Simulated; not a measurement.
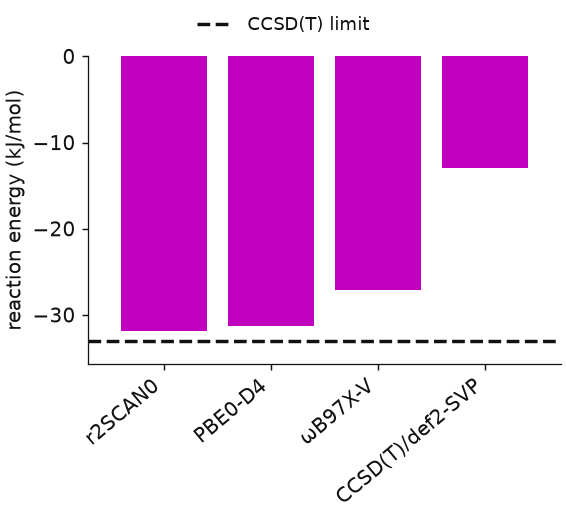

Electronic reaction energy of CH₆FNSi (CN[SiH2]F) + GeHSCl ([SH][Ge][Cl]) [singlet] → CH₃ClGeS (C[S][Ge][Cl]) [singlet] + SiNH₄F (N[SiH2]F) (SMILES in brackets) at several levels (functionals in def2-TZVPP unless a basis is named), isolated molecules at PBE0-D4 triple-zeta geometries, minima by their frequencies, no zero-point or thermal terms. The line is frozen-core CCSD(T) at the basis limit (MP2 extrapolated from triple and quadruple zeta, plus CCSD(T) less MP2 in a smaller set). No dispersion term is added to r2SCAN0. The distance of CCSD(T)/def2-SVP to the limit includes basis error.

Which level comes closest to the line (CCSD(T) limit), and which misses most?

Closest r2SCAN0 (−31.9 kJ/mol), against −33.0 kJ/mol; farthest CCSD(T)/def2-SVP (−12.9 kJ/mol).

What range do the values span, the line included?

From −33.0 kJ/mol (CCSD(T) limit) to −12.9 kJ/mol (CCSD(T)/def2-SVP).

Note: no scalar relativity up to krypton; outer-core shells are correlated without core-valence functions, which makes the correlated values less sure; one conformer of each flexible molecule.
